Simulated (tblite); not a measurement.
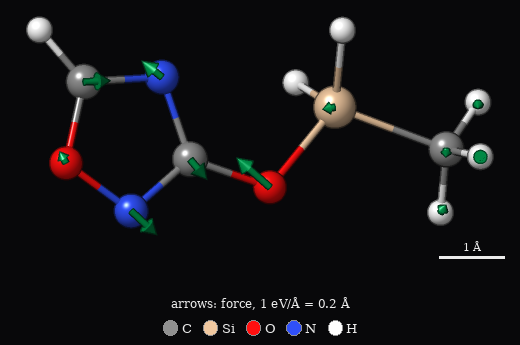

Starting geometry of C₃H₆N₂O₂Si with the computed forces as green arrows. Style: ball-and-stick. Shown at a tilt.

The calculation used GFN2-xTB geometry optimisation, gas phase (tblite 0.8.0). 

Question: What follows when this structure is relaxed?

Answer: It isn't relaxed: the largest force vector, on an O atom, is 3.67 eV/Å. The final displacements have little in common with the starting forces (cosine between the two patterns 0.22). The atom that moves furthest after the best rigid fit is an H atom (0.39 Å). By element the largest moves are H 0.39 Å, N 0.36 Å, O 0.36 Å, Si 0.23 Å, C 0.19 Å. Some distances before and after: C–O 1.415 → 1.294 Å, O–Si 1.733 → 1.663 Å, N–O 1.304 → 1.363 Å, C–N 1.349 → 1.291 Å. Bond angles that change, for instance: C–Si–O 111.4° → 100.7°, Si–O–C 116.1° → 125.0°, C–Si–H 106.9° → 113.8°. The energy falls by 73.3 kJ/mol in 75 geometry steps.

The GFN2-xTB geometry optimisation behind this (14 atoms in its input) took 0.72 s on one thread of Arm Neoverse N1, with a peak memory of 0.18 GiB. The host was shared with other jobs, which can slow a run.
